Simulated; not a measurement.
For Te in [Kr] 4d10 5s2 5p4, the spin moment of the 5p shell is fixed at a series of values. Method: scalar-relativistic Kohn-Sham, LDA (Slater exchange, Perdew-Wang correlation), spin-polarised, spherical densities, finite nucleus; computed with the in-house radial solver. Wanted, and plotted below: the energy and the exchange splitting.

The energy falls with the moment, to −0.514 eV at M = 2 μB, the largest moment run, in line with Hund's first rule (at fractional spins the functional's fractional-spin error adds to the fall). A fit E = −I M²/4 gives an exchange integral I of about 0.51 eV, and the exchange splitting grows nearly in proportion to M, to 1.04 eV (0.52 eV per μB).

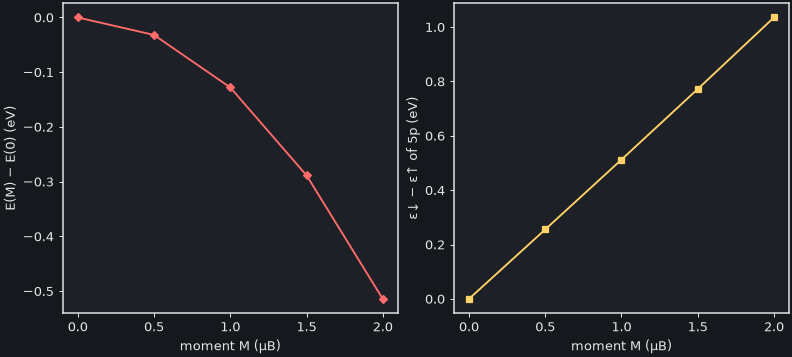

Cost: 5 timed runs behind this took 0.22 to 0.23 s of wall time each (median 0.22 s), on one thread (processor not recorded).
